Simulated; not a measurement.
# GeI: what a guessed cell relaxes into, part 2 of 3

Where does this trial cell of GeI go when cell and atoms are let free?

DFT PBE, scalar-relativistic, plane waves, PAW. The steps go on from the part before.

## 3. Coarse relaxation

input.yaml

```yaml
crystal:
  lattice:
    - [4.49960461, 0.0, 0.0]
    - [0.0, 4.49960461, 0.0]
    - [0.0, 0.0, 3.6304273]
  atoms:
    - { symbol: Ge, position: [0.0, 0.0, 0.0] }
    - { symbol: I, position: [0.5, 0.5, 0.5] }
basis:
  ecutwfc: 420
kpoints:
  mp_grid: { grid: [4, 4, 6] }
hamiltonian:
  xc: pbe
scf:
  occupations: { method: gaussian, width: 0.1 }
  lower_state_search: "off"
output:
  forces: true
  stress: true
  eigenvalues: true
relax:
  adjacent_minimum: "off"
  f_tol: 0.04
  max_steps: 70
  cell: { stress_tol: 0.4 }
```

Command:

```
dft run input.yaml --threads 1 --pin off --max-ram 2048MiB --backend cpu --events-out ev --progress --plain --runs-dir out
```

Log:

```text
Warning: RAYON_NUM_THREADS=1 ignored (pool sized by the plan → 1); use --threads N
Engine: dft, x86_64-unknown-linux-gnu
Pseudopotentials: kind: paw
Pseudopotential: Ge, paw, valence charge 14, recommended cutoff 420 eV (normal), Ge.paw
Pseudopotential: I, paw, valence charge 17, recommended cutoff 420 eV (normal), I.paw
Functional definition: PBE
  parameter kappa = 0.804
  parameter beta = 0.06672455060314922
  exchange = pbe_x(kappa = kappa, mu = beta*pi^2/3)
  correlation = pbe_c(beta = beta)
Crystal: 2 atoms, lattice volume = 73.503 Å³
Basis set: ecut = 420 eV, 1453 PW (Γ), exchange–correlation on 64×64×50 points (8 copies of the dense FFT grid, shifted against one another)
Bands: 20, of which v1, the nominal top of the filled ones, is band 16 counted from 1 (15 counted from 0)
Symmetry: 16 space group operations
Space group: P4/mmm (ITA 123), of the structure as read, at distance tolerance 4.2e-5 Å
k-points: 24 of 96
Non-local potential: Ge, projectors of the file, l = 0: 2, l = 1: 2, l = 2: 3, l = 3: 1
Non-local potential: I, projectors of the file, l = 0: 2, l = 1: 2, l = 2: 2, l = 3: 2
PAW form: soft (Blöchl's): semilocal exchange-correlation on the pseudo side does not see the compensation charge
PAW one-centre angular grid: Ge, 590 points (default); XC on 64 Gauss nodes
PAW one-centre angular grid: I, 590 points (default); XC on 64 Gauss nodes
Initial density: superposition of atomic densities (neutral atoms: chi_scale 0, normalization atom), corrected by the library's trained network
Initial wavefunctions: pseudopotential atomic-orbital guess
Functional: x = pbe(κ = 0.804, μ = 0.2195149727645171), c = pbe(β = 0.06672455060314922)
SCF iter   1: F=—  HF=-11806.608172 eV  |F-HF|=—  |Δ(HF+E_count)|=         —  Δρ=2.20e-3  dr2=1.02e-2  ethr=1.77e-3  ⟨swp⟩=6.2  Hψ=2356  notcnv=0
preconditioner: auto → Resta (q_TF=auto, 2.363 Å⁻¹)  ε∞=3.6  [insulator: Δε(μ)=0.136 eV  Ē_g=8.879 eV  σ=0.100 eV  W_gap=0.64  n_scr=18 (ndim 8)  ℏωp=14.4 eV  f_vac=0.000  D(μ)=1.86/eV (n_scr^D=10)  ε∞_Penn≈3.6]
SCF iter   2: F=—  HF=-11806.605937 eV  |F-HF|=—  |Δ(HF+E_count)|=   2.24e-3  Δρ=9.01e-4  dr2=8.30e-4  ethr=3.28e-5  ⟨swp⟩=2.3  Hψ=1027  notcnv=0
SCF iter   3: F=—  HF=-11806.605834 eV  |F-HF|=—  |Δ(HF+E_count)|=   1.03e-4  Δρ=4.01e-4  dr2=1.67e-4  ethr=2.68e-6  ⟨swp⟩=3.0  Hψ=879  notcnv=0
SCF iter   4: F=—  HF=-11806.605863 eV  |F-HF|=—  |Δ(HF+E_count)|=   2.89e-5  Δρ=1.26e-4  dr2=1.21e-5  ethr=5.39e-7  ⟨swp⟩=3.0  Hψ=790  notcnv=0
SCF iter   5: F=—  HF=-11806.605906 eV  |F-HF|=—  |Δ(HF+E_count)|=   4.35e-5  Δρ=5.13e-5  dr2=1.78e-6  ethr=3.89e-8  ⟨swp⟩=2.0  Hψ=726  notcnv=0
SCF iter   6: F=—  HF=-11806.605907 eV  |F-HF|=—  |Δ(HF+E_count)|=   1.01e-6  Δρ=1.31e-5  dr2=1.07e-7  ethr=5.74e-9  ⟨swp⟩=2.0  Hψ=727  notcnv=0
SCF iter   7: F=-11806.605907 eV  HF=-11806.605907 eV  |F-HF|=1.79e-9  |Δ(HF+E_count)|=   1.30e-7  Δρ=2.14e-6  dr2=5.07e-9  ethr=3.23e-10  ⟨swp⟩=6.8  Hψ=2004  notcnv=0
SCF 1 converged in 7 iterations: F = -11806.605907 eV  dr2 = 5.07e-9
relax step   1: F+E_penalty+E_count = -11806.60590727 eV  Δ(F+E_penalty+E_count) = +0.000e0 eV  max|allowed force component| = 3.254e-30 eV/Å  Δτ_max = 0.0000 Å  P = -4.291 GPa  Ω = 73.503 Å³  (7 SCF iters, dr2 threshold 1.00e-7 eV, accepted)
Crystal: 2 atoms, lattice volume = 66.216 Å³
Basis set: ecut = 420 eV, 1269 PW (Γ), exchange–correlation on 64×64×50 points (8 copies of the dense FFT grid, shifted against one another)
Initial density: handed on by an earlier stage of this run
Initial wavefunctions: those handed on with the density
iter 1 solved again at ethr=3.48e-4 eV; its pass at ethr=3.10e-3 eV (dr2=1.08e-1 eV) is discarded
SCF iter   1: F=—  HF=-11806.882838 eV  |F-HF|=—  |Δ(HF+E_count)|=         —  Δρ=7.76e-3  dr2=1.07e-1  ethr=3.48e-4  ⟨swp⟩=1.7  Hψ=2917  notcnv=0
preconditioner: auto → Kerker (q_TF=auto, 2.404 Å⁻¹)  [metal: Δε(μ)=0.107 eV  Ē_g=9.149 eV  σ=0.100 eV  W_gap=0.47  n_scr=18 (ndim 8)  ℏωp=15.1 eV  f_vac=0.000  D(μ)=1.20/eV (n_scr^D=6)]
SCF iter   2: F=—  HF=-11806.861465 eV  |F-HF|=—  |Δ(HF+E_count)|=   2.14e-2  Δρ=4.24e-3  dr2=3.22e-2  ethr=3.44e-4  ⟨swp⟩=1.9  Hψ=522  notcnv=0
preconditioner: auto → Resta (q_TF=auto, 2.404 Å⁻¹)  ε∞=3.7  [insulator: Δε(μ)=0.105 eV  Ē_g=9.192 eV  σ=0.100 eV  W_gap=0.51  n_scr=18 (ndim 8)  ℏωp=15.1 eV  f_vac=0.000  D(μ)=1.51/eV (n_scr^D=6)  ε∞_Penn≈3.7]
SCF iter   3: F=—  HF=-11806.853150 eV  |F-HF|=—  |Δ(HF+E_count)|=   8.31e-3  Δρ=1.18e-3  dr2=6.74e-4  ethr=1.04e-4  ⟨swp⟩=2.3  Hψ=691  notcnv=0
SCF iter   4: F=—  HF=-11806.852709 eV  |F-HF|=—  |Δ(HF+E_count)|=   4.41e-4  Δρ=4.31e-4  dr2=1.31e-4  ethr=2.17e-6  ⟨swp⟩=2.0  Hψ=880  notcnv=0
SCF iter   5: F=—  HF=-11806.852778 eV  |F-HF|=—  |Δ(HF+E_count)|=   6.89e-5  Δρ=1.13e-4  dr2=1.42e-5  ethr=4.22e-7  ⟨swp⟩=2.0  Hψ=689  notcnv=0
SCF iter   6: F=—  HF=-11806.852783 eV  |F-HF|=—  |Δ(HF+E_count)|=   4.60e-6  Δρ=3.38e-5  dr2=1.28e-6  ethr=4.57e-8  ⟨swp⟩=3.0  Hψ=863  notcnv=0
SCF iter   7: F=-11806.852783 eV  HF=-11806.852783 eV  |F-HF|=2.99e-9  |Δ(HF+E_count)|=   5.77e-7  Δρ=9.22e-6  dr2=6.73e-8  ethr=6.45e-10  ⟨swp⟩=7.6  Hψ=2250  notcnv=0
SCF 2 converged in 7 iterations: F = -11806.852783 eV  dr2 = 6.73e-8
relax step   2: F+E_penalty+E_count = -11806.85278309 eV  Δ(F+E_penalty+E_count) = -2.469e-1 eV  max|allowed force component| = 1.262e-29 eV/Å  Δτ_max = 0.0000 Å  P = -3.813 GPa  Ω = 66.216 Å³  energy of the carried Pulay correction = +7.868e-4 eV  (7 SCF iters, dr2 threshold 2.00e-7 eV, accepted)
Crystal: 2 atoms, lattice volume = 60.142 Å³
Basis set: ecut = 420 eV, 1189 PW (Γ), exchange–correlation on 64×64×50 points (8 copies of the dense FFT grid, shifted against one another)
iter 1 solved again at ethr=1.77e-4 eV; its pass at ethr=3.10e-3 eV (dr2=5.48e-2 eV) is discarded
SCF iter   1: F=—  HF=-11807.076947 eV  |F-HF|=—  |Δ(HF+E_count)|=         —  Δρ=5.49e-3  dr2=5.39e-2  ethr=1.77e-4  ⟨swp⟩=1.8  Hψ=2935  notcnv=0
preconditioner: auto → Kerker (q_TF=auto, 2.443 Å⁻¹)  [metal: Δε(μ)=0.074 eV  Ē_g=9.559 eV  σ=0.100 eV  W_gap=0.38  n_scr=18 (ndim 8)  ℏωp=15.9 eV  f_vac=0.000  D(μ)=1.73/eV (n_scr^D=10)]
SCF iter   2: F=—  HF=-11807.065551 eV  |F-HF|=—  |Δ(HF+E_count)|=   1.14e-2  Δρ=3.15e-3  dr2=1.79e-2  ethr=1.74e-4  ⟨swp⟩=1.5  Hψ=493  notcnv=0
SCF iter   3: F=—  HF=-11807.060347 eV  |F-HF|=—  |Δ(HF+E_count)|=   5.20e-3  Δρ=8.94e-4  dr2=5.35e-4  ethr=5.79e-5  ⟨swp⟩=2.0  Hψ=604  notcnv=0
SCF iter   4: F=—  HF=-11807.060111 eV  |F-HF|=—  |Δ(HF+E_count)|=   2.37e-4  Δρ=4.03e-4  dr2=1.30e-4  ethr=1.72e-6  ⟨swp⟩=2.0  Hψ=761  notcnv=0
SCF iter   5: F=—  HF=-11807.060126 eV  |F-HF|=—  |Δ(HF+E_count)|=   1.54e-5  Δρ=1.20e-4  dr2=1.59e-5  ethr=4.19e-7  ⟨swp⟩=2.0  Hψ=639  notcnv=0
SCF iter   6: F=—  HF=-11807.060126 eV  |F-HF|=—  |Δ(HF+E_count)|=   4.05e-7  Δρ=3.59e-5  dr2=1.20e-6  ethr=5.14e-8  ⟨swp⟩=2.2  Hψ=719  notcnv=0
SCF iter   7: F=-11807.060127 eV  HF=-11807.060127 eV  |F-HF|=2.68e-8  |Δ(HF+E_count)|=   4.89e-7  Δρ=1.11e-5  dr2=1.46e-7  ethr=6.45e-10  ⟨swp⟩=7.3  Hψ=2265  notcnv=0
SCF 3 converged in 7 iterations: F = -11807.060127 eV  dr2 = 1.46e-7
relax step   3: F+E_penalty+E_count = -11807.06012676 eV  Δ(F+E_penalty+E_count) = -2.073e-1 eV  max|allowed force component| = 1.755e-29 eV/Å  Δτ_max = 0.0000 Å  P = -2.523 GPa  Ω = 60.142 Å³  energy of the carried Pulay correction = +1.511e-3 eV  (7 SCF iters, dr2 threshold 2.00e-7 eV, accepted)
Crystal: 2 atoms, lattice volume = 54.144 Å³
Basis set: ecut = 420 eV, 1053 PW (Γ), exchange–correlation on 64×64×50 points (8 copies of the dense FFT grid, shifted against one another)
iter 1 solved again at ethr=1.94e-4 eV; its pass at ethr=3.10e-3 eV (dr2=6.02e-2 eV) is discarded
SCF iter   1: F=—  HF=-11807.184478 eV  |F-HF|=—  |Δ(HF+E_count)|=         —  Δρ=6.35e-3  dr2=5.98e-2  ethr=1.94e-4  ⟨swp⟩=1.8  Hψ=2966  notcnv=0
preconditioner: auto → Resta (q_TF=auto, 2.486 Å⁻¹)  ε∞=3.8  [insulator: Δε(μ)=0.168 eV  Ē_g=10.050 eV  σ=0.100 eV  W_gap=0.64  n_scr=18 (ndim 8)  ℏωp=16.7 eV  f_vac=0.000  D(μ)=1.76/eV (n_scr^D=18)  ε∞_Penn≈3.8]
SCF iter   2: F=—  HF=-11807.167644 eV  |F-HF|=—  |Δ(HF+E_count)|=   1.68e-2  Δρ=2.47e-3  dr2=7.94e-3  ethr=1.93e-4  ⟨swp⟩=2.0  Hψ=617  notcnv=0
SCF iter   3: F=—  HF=-11807.165296 eV  |F-HF|=—  |Δ(HF+E_count)|=   2.35e-3  Δρ=6.94e-4  dr2=3.42e-4  ethr=2.56e-5  ⟨swp⟩=2.2  Hψ=669  notcnv=0
SCF iter   4: F=—  HF=-11807.165256 eV  |F-HF|=—  |Δ(HF+E_count)|=   3.99e-5  Δρ=2.96e-4  dr2=5.88e-5  ethr=1.10e-6  ⟨swp⟩=2.0  Hψ=744  notcnv=0
SCF iter   5: F=—  HF=-11807.165277 eV  |F-HF|=—  |Δ(HF+E_count)|=   2.10e-5  Δρ=6.55e-5  dr2=2.51e-6  ethr=1.90e-7  ⟨swp⟩=2.3  Hψ=684  notcnv=0
SCF iter   6: F=-11807.165278 eV  HF=-11807.165278 eV  |F-HF|=1.21e-7  |Δ(HF+E_count)|=   7.47e-7  Δρ=1.74e-5  dr2=1.17e-7  ethr=6.45e-10  ⟨swp⟩=5.2  Hψ=2459  notcnv=0
SCF 4 converged in 6 iterations: F = -11807.165278 eV  dr2 = 1.17e-7
relax step   4: F+E_penalty+E_count = -11807.16527798 eV  Δ(F+E_penalty+E_count) = -1.052e-1 eV  max|allowed force component| = 6.409e-30 eV/Å  Δτ_max = 0.0000 Å  P = +0.085 GPa  Ω = 54.144 Å³  energy of the carried Pulay correction = +2.292e-3 eV  (6 SCF iters, dr2 threshold 2.00e-7 eV, accepted)
Crystal: 2 atoms, lattice volume = 52.002 Å³
Basis set: ecut = 420 eV, 1021 PW (Γ), exchange–correlation on 64×64×50 points (8 copies of the dense FFT grid, shifted against one another)
iter 1 solved again at ethr=4.54e-5 eV; its pass at ethr=3.10e-3 eV (dr2=1.41e-2 eV) is discarded
SCF iter   1: F=—  HF=-11807.176213 eV  |F-HF|=—  |Δ(HF+E_count)|=         —  Δρ=3.61e-3  dr2=1.41e-2  ethr=4.54e-5  ⟨swp⟩=2.0  Hψ=3008  notcnv=0
preconditioner: auto → Kerker (q_TF=auto, 2.503 Å⁻¹)  [metal: Δε(μ)=0.040 eV  Ē_g=10.285 eV  σ=0.100 eV  W_gap=0.22  n_scr=18 (ndim 8)  ℏωp=17.1 eV  f_vac=0.000  D(μ)=2.12/eV (n_scr^D=18)]
SCF iter   2: F=—  HF=-11807.173464 eV  |F-HF|=—  |Δ(HF+E_count)|=   2.75e-3  Δρ=2.18e-3  dr2=5.44e-3  ethr=4.54e-5  ⟨swp⟩=1.0  Hψ=480  notcnv=0
SCF iter   3: F=—  HF=-11807.171931 eV  |F-HF|=—  |Δ(HF+E_count)|=   1.53e-3  Δρ=4.34e-4  dr2=1.13e-4  ethr=1.76e-5  ⟨swp⟩=2.0  Hψ=567  notcnv=0
SCF iter   4: F=—  HF=-11807.171936 eV  |F-HF|=—  |Δ(HF+E_count)|=   4.75e-6  Δρ=2.45e-4  dr2=3.96e-5  ethr=3.63e-7  ⟨swp⟩=2.0  Hψ=726  notcnv=0
SCF iter   5: F=—  HF=-11807.171941 eV  |F-HF|=—  |Δ(HF+E_count)|=   4.75e-6  Δρ=6.85e-5  dr2=4.36e-6  ethr=1.28e-7  ⟨swp⟩=2.1  Hψ=697  notcnv=0
SCF iter   6: F=—  HF=-11807.171941 eV  |F-HF|=—  |Δ(HF+E_count)|=   8.02e-8  Δρ=1.73e-5  dr2=2.62e-7  ethr=1.41e-8  ⟨swp⟩=2.0  Hψ=734  notcnv=0
SCF iter   7: F=-11807.171941 eV  HF=-11807.171941 eV  |F-HF|=3.94e-9  |Δ(HF+E_count)|=   3.64e-8  Δρ=5.10e-6  dr2=1.62e-8  ethr=6.45e-10  ⟨swp⟩=5.9  Hψ=2068  notcnv=0
SCF 5 converged in 7 iterations: F = -11807.171941 eV  dr2 = 1.62e-8
relax step   5: F+E_penalty+E_count = -11807.17194089 eV  Δ(F+E_penalty+E_count) = -6.663e-3 eV  max|allowed force component| = 3.787e-29 eV/Å  Δτ_max = 0.0000 Å  P = +1.718 GPa  Ω = 52.002 Å³  energy of the carried Pulay correction = +2.595e-3 eV  (7 SCF iters, dr2 threshold 2.00e-7 eV, accepted)
Crystal: 2 atoms, lattice volume = 53.848 Å³
iter 1 solved again at ethr=1.94e-5 eV; its pass at ethr=3.10e-3 eV (dr2=6.01e-3 eV) is discarded
SCF iter   1: F=—  HF=-11807.185020 eV  |F-HF|=—  |Δ(HF+E_count)|=         —  Δρ=2.01e-3  dr2=6.00e-3  ethr=1.94e-5  ⟨swp⟩=2.0  Hψ=3002  notcnv=0
preconditioner: auto → Kerker (q_TF=auto, 2.488 Å⁻¹)  [metal: Δε(μ)=0.089 eV  Ē_g=10.175 eV  σ=0.100 eV  W_gap=0.43  n_scr=18 (ndim 8)  ℏωp=16.8 eV  f_vac=0.000  D(μ)=1.75/eV (n_scr^D=18)]
SCF iter   2: F=—  HF=-11807.183759 eV  |F-HF|=—  |Δ(HF+E_count)|=   1.26e-3  Δρ=1.25e-3  dr2=2.34e-3  ethr=1.94e-5  ⟨swp⟩=1.0  Hψ=480  notcnv=0
SCF iter   3: F=—  HF=-11807.183062 eV  |F-HF|=—  |Δ(HF+E_count)|=   6.96e-4  Δρ=3.00e-4  dr2=5.49e-5  ethr=7.53e-6  ⟨swp⟩=2.0  Hψ=568  notcnv=0
SCF iter   4: F=—  HF=-11807.183067 eV  |F-HF|=—  |Δ(HF+E_count)|=   4.50e-6  Δρ=1.61e-4  dr2=1.93e-5  ethr=1.77e-7  ⟨swp⟩=2.0  Hψ=726  notcnv=0
SCF iter   5: F=—  HF=-11807.183068 eV  |F-HF|=—  |Δ(HF+E_count)|=   1.37e-6  Δρ=5.20e-5  dr2=2.81e-6  ethr=6.22e-8  ⟨swp⟩=2.1  Hψ=694  notcnv=0
SCF iter   6: F=-11807.183068 eV  HF=-11807.183068 eV  |F-HF|=5.84e-8  |Δ(HF+E_count)|=   3.05e-7  Δρ=1.33e-5  dr2=1.88e-7  ethr=6.45e-10  ⟨swp⟩=4.5  Hψ=2509  notcnv=0
SCF 6 converged in 6 iterations: F = -11807.183068 eV  dr2 = 1.88e-7
relax step   6: F+E_penalty+E_count = -11807.18306779 eV  Δ(F+E_penalty+E_count) = -1.113e-2 eV  max|allowed force component| = 1.006e-29 eV/Å  Δτ_max = 0.0000 Å  P = +0.116 GPa  Ω = 53.848 Å³  energy of the carried Pulay correction = +2.339e-3 eV  (6 SCF iters, dr2 threshold 2.00e-7 eV, accepted)
Basis set: ecut = 420 eV, 1021 PW (Γ), exchange–correlation on 54×54×54 points (8 copies of the dense FFT grid, shifted against one another)
Initial wavefunctions: pseudopotential atomic-orbital guess (no wavefunctions were taken with the density)
iter 1 solved again at ethr=1.05e-7 eV; its pass at ethr=3.10e-3 eV (dr2=3.25e-5 eV) is discarded
SCF iter   1: F=—  HF=-11807.179906 eV  |F-HF|=—  |Δ(HF+E_count)|=         —  Δρ=6.15e-4  dr2=6.48e-6  ethr=1.05e-7  ⟨swp⟩=3.4  Hψ=3755  notcnv=0
preconditioner: auto → Kerker (q_TF=auto, 2.488 Å⁻¹)  [metal: Δε(μ)=0.084 eV  Ē_g=10.156 eV  σ=0.100 eV  W_gap=0.41  n_scr=18 (ndim 8)  ℏωp=16.8 eV  f_vac=0.000  D(μ)=1.85/eV (n_scr^D=18)]
SCF iter   2: F=—  HF=-11807.181062 eV  |F-HF|=—  |Δ(HF+E_count)|=   1.16e-3  Δρ=3.21e-4  dr2=3.25e-6  ethr=2.09e-8  ⟨swp⟩=2.0  Hψ=726  notcnv=0
SCF iter   3: F=—  HF=-11807.181448 eV  |F-HF|=—  |Δ(HF+E_count)|=   3.87e-4  Δρ=8.90e-5  dr2=3.94e-7  ethr=1.05e-8  ⟨swp⟩=2.7  Hψ=724  notcnv=0
SCF iter   4: F=—  HF=-11807.181479 eV  |F-HF|=—  |Δ(HF+E_count)|=   3.01e-5  Δρ=1.19e-5  dr2=3.83e-8  ethr=1.27e-9  ⟨swp⟩=2.0  Hψ=731  notcnv=0
SCF iter   5: F=—  HF=-11807.181479 eV  |F-HF|=—  |Δ(HF+E_count)|=   3.64e-7  Δρ=2.44e-6  dr2=5.10e-9  ethr=1.23e-10  ⟨swp⟩=2.0  Hψ=689  notcnv=0
SCF iter   6: F=-11807.181479 eV  HF=-11807.181479 eV  |F-HF|=1.37e-9  |Δ(HF+E_count)|=   2.35e-9  Δρ=1.06e-6  dr2=8.04e-10  ethr=4.13e-12  ⟨swp⟩=5.8  Hψ=1988  notcnv=0
SCF 7 converged in 6 iterations: F = -11807.181479 eV  dr2 = 8.04e-10
relax step   7: F+E_penalty+E_count = -11807.18147892 eV  Δ(F+E_penalty+E_count) = +1.589e-3 eV  max|allowed force component| = 5.522e-30 eV/Å  Δτ_max = 0.0000 Å  P = +0.105 GPa  Ω = 53.848 Å³  stress off target by 3.61e-1 GPa  SCF on the basis re-selected at this cell (its energy is not comparable with the rows above)  (6 SCF iters)
basis re-selected at this cell: Δ(F+E_penalty+E_count) = +1.589e-3 eV, ΔP = -0.011 GPa vs the last step (what re-selecting the basis moved, of the pressure what is left beyond the Pulay correction that the steps carried, after the strain that the cell walked since its last selection, with what the two solves' SCF thresholds leave and, on support functions, any second-order correction that the steps lacked; it is no measure of the basis error at this ecutwfc). The dense FFT grid was sized anew with the basis: this SCF ran on 27×27×27 points, the steps before it on 32×32×25, so part of this shift can come from that change (see relax.cell in the input reference). This SCF's stress stands 3.61e-1 GPa from its target on what of the cell is left free (relax.cell.stress_tol is 4.00e-1 GPa) and its largest allowed force component is 5.52e-30 eV/Å (relax.f_tol is 4.00e-2 eV/Å): within both
SCF converged after 6 iterations
Free energy (F): -11807.181479 eV
Harris-Foulkes:  -11807.181479 eV  (|F-HF|=1.37e-9)
Internal energy: -11807.172223 eV  (E = F + TS)
E sigma→0 (E₀):  -11807.176851 eV
Entropy (-TS):   -0.009256 eV (-4.628 meV/atom)
Fermi energy:    10.068338 eV
--- Per-component energies (eV) ---
  E_band       = -474.128854
  E_kinetic    = 297.171128
  E_local      = -3900.252478  (includes V_loc(G=0)·N_el)
  E_nonlocal   = 321.123650
  E_hartree    = 1858.036730
  E_xc         = -202.862628
  E_vxc        = -191.969497  (∫ρ·V_xc dr)
  E_paw        = -6828.907756  (= ΣΔE_a)
  E_vpaw       = -716.275733  (= ΣTr[D̂ρ^β])
  E_aug_tail   = 0.000322  (compensation charges beyond the density's cutoff)
  E_ewald      = -3351.481192
  E_smearing   = -0.009256  (= −TS)
  E_closure    = 0.000000  (closes the sum)
  Σ components = -11807.181479   (vs F -11807.181479, Δ=0.00e0)
--- Forces (eV/Å), atoms counted from 1 ---
  atom   1  Ge     0.00000000     0.00000000     0.00000000
  atom   2  I      0.00000000     0.00000000     0.00000000
  max |Σ_I F_I| component: 1.42e-29 eV/Å
--- Stress (GPa, compression-positive) ---
       -0.022641       0.000000       0.000000
        0.000000      -0.022641       0.000000
        0.000000       0.000000       0.360980
  P = ⅓ Tr σ = 0.1052 GPa (1.052 kbar)
--- Band table (eV; the first three rows and the last of 24) ---
  k-point 0: bands = ["-36.1675", "-36.1578", "-36.1578", "-36.1563", "-36.1493", "-15.4806", "-15.4753", "-15.4706", "-15.4706", "-15.4668", "-4.8780", "2.4913", "6.7028", "6.7028", "6.7722", "13.0636", "13.0946", "13.5886", "13.5886", "13.6040"]
  k-point 1: bands = ["-36.1666", "-36.1580", "-36.1580", "-36.1563", "-36.1492", "-15.4784", "-15.4752", "-15.4713", "-15.4713", "-15.4667", "-4.7005", "2.0020", "6.6668", "6.9179", "6.9179", "12.2682", "13.0154", "13.0154", "13.3339", "14.7267"]
  k-point 2: bands = ["-36.1649", "-36.1583", "-36.1583", "-36.1562", "-36.1492", "-15.4750", "-15.4740", "-15.4727", "-15.4727", "-15.4666", "-4.2729", "0.9430", "7.0294", "7.4640", "7.4640", "10.3049", "11.8144", "11.8144", "14.1351", "17.5295"]
  k-point 23: bands = ["-36.1624", "-36.1592", "-36.1592", "-36.1514", "-36.1506", "-15.4762", "-15.4762", "-15.4722", "-15.4671", "-15.4622", "-2.9631", "2.8251", "5.3965", "5.4358", "5.4358", "7.9563", "7.9865", "7.9865", "23.0151", "23.0151"]
--- Relaxed structure (6 steps of the walk, 6 accepted, 1 SCFs on fresh bases) ---
  F+E_penalty+E_count = -11807.18147892 eV   max|allowed force component| = 5.522e-30 eV/Å   (the final SCF, on the basis selected at the relaxed cell)
  cell:  # Å, volume = 53.8481 Å³
    - [3.782996794541595, -7.447580211112051e-33, 0.0]
    - [-7.447580211112051e-33, 3.782996794541595, 0.0]
    - [0.0, 0.0, 3.7626914680470973]
  atoms:
    - { symbol: Ge, position: [-1.3668281941559772e-35, 1.2957698476708039e-36, 0.0] }
    - { symbol: I, position: [0.5, 0.5, 0.49999999999999994] }
```

Run time: 9.2 s. Hardware: 1 thread of INTEL XEON PLATINUM 8581C at 2.30GHz (Emerald Rapids), shared host; peak memory 0.42 GiB.

Step by step:

| step | E - E(step 1) (eV/cell) | largest force component (eV/Å) | pressure (GPa) | volume (Å³) |
| --- | --- | --- | --- | --- |
| 1 | 0.0000 | 0.0000 | -4.29 | 73.50 |
| 2 | -0.2469 | 0.0000 | -3.81 | 66.22 |
| 3 | -0.4542 | 0.0000 | -2.52 | 60.14 |
| 4 | -0.5594 | 0.0000 | 0.08 | 54.14 |
| 5 | -0.5660 | 0.0000 | 1.72 | 52.00 |
| 6 | -0.5772 | 0.0000 | 0.12 | 53.85 |
| 7 | -0.5756 | 0.0000 | 0.11 | 53.85 |

Step 1 is the start. Step 7 repeats the geometry before it on a plane-wave basis chosen anew for that cell, so its energy need not be comparable with the rows above.

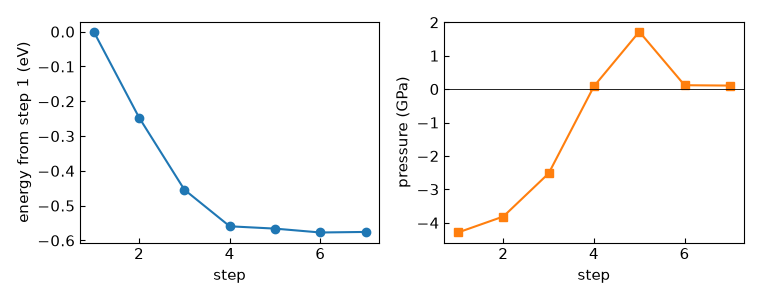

Energy and pressure along the relaxation.

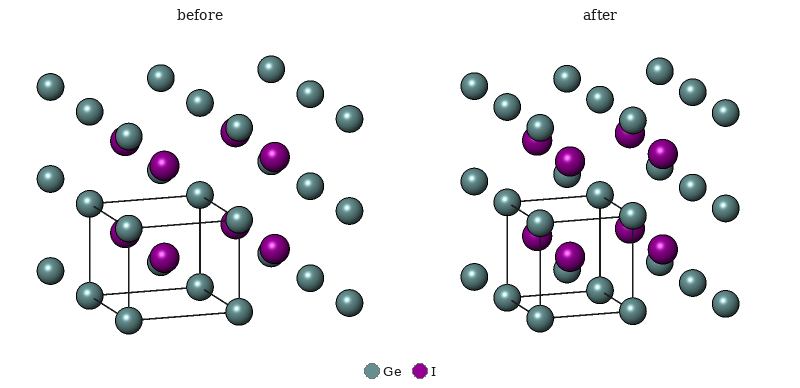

The structure before (left) and after (right) the relaxation, drawn at the same scale.

|  | before | after | change |
| --- | --- | --- | --- |
| a (Å) | 4.500 | 3.783 | -15.9 % |
| b (Å) | 4.500 | 3.783 | -15.9 % |
| c (Å) | 3.630 | 3.763 | +3.6 % |
| volume (Å³/atom) | 36.75 | 26.92 | -26.7 % |
| shortest distance (Å) | 3.630 | 3.270 | -9.9 % |
| space group (0.01 Å) | P4/mmm | P4/mmm | same |

The run keeps the 16 symmetry operations of the start, so it could not have lowered the symmetry.

[end of part 2 of 3]
